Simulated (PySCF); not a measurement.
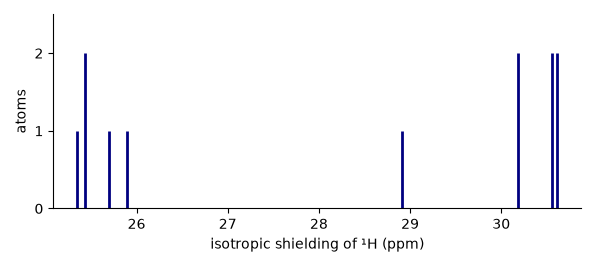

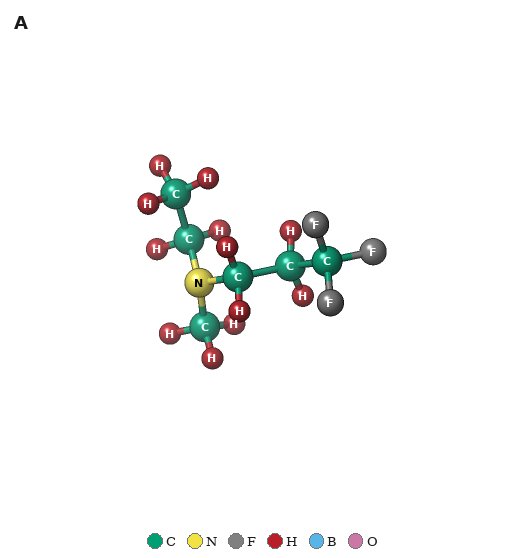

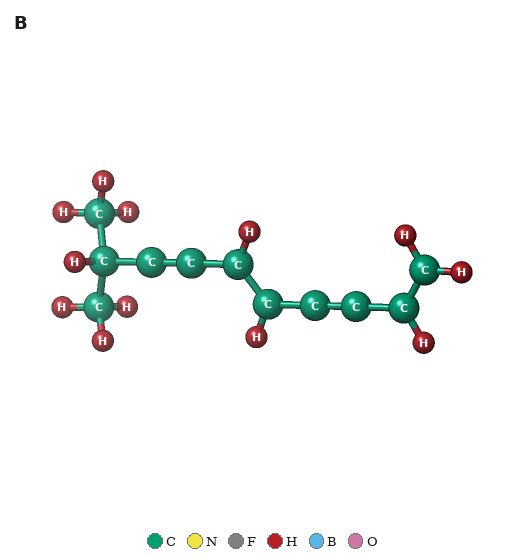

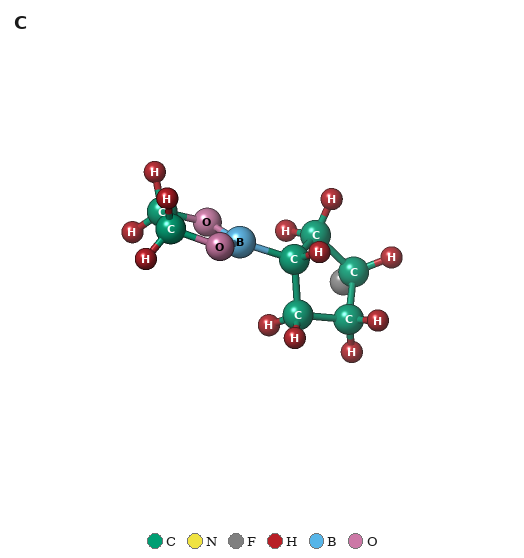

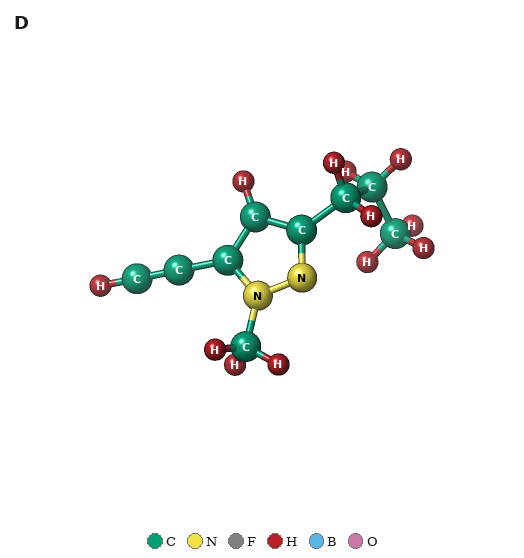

The sticks are computed shieldings of one of the molecules, for one fixed geometry (GFN2-xTB) with near-equal lines merged to their mean. Low shielding means a high chemical shift. Method: GIAO PBE0/pcSseg-1 NMR shielding, non-relativistic, gas phase (PySCF 2.14.0).

> Match the spectrum to a structure.

B, `C=CC#C/C=C/C#CC(C)C`. Its 12 H atoms give lines at 25.35, 25.44 (2 atoms), 25.70, 25.89, 28.92, 30.18 (2 atoms), 30.56 (2 atoms), 30.61 (2 atoms) ppm.

The geometry is semi-empirical. Around B such bond lengths and angles can be off by a tenth of an ångström or more and by several degrees, and values that hang on the shape move with them.

Cost: 4 timed runs behind this (PBE0/pcSseg-1 NMR shielding; inputs of 22 to 23 atoms) took 48 to 58 s of wall time each, on one thread (processor not recorded).
